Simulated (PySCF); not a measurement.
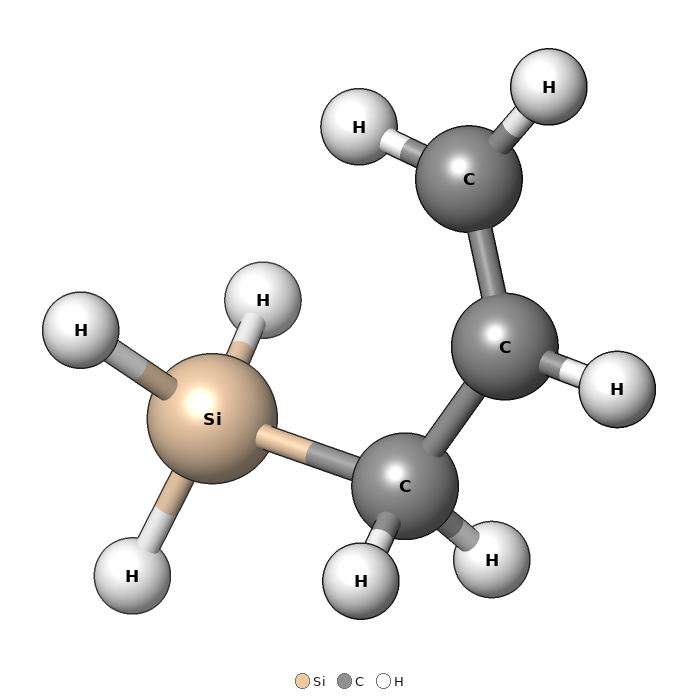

Computed geometry: PBE0-D4/def2-TZVP optimisation. No frequency run is at hand to confirm it as a minimum. Properties computed with RKS PBE-D4/def2-SVP, density fitting (PySCF 2.14.0).

Estimate the dispersion correction.

−22.6 kJ/mol.

Timing: the PBE-D4/def2-SVP run behind this (12 atoms in its input) took 5.5 s on 4 threads of Arm Neoverse V2. The host was shared with other jobs, which can slow a run.
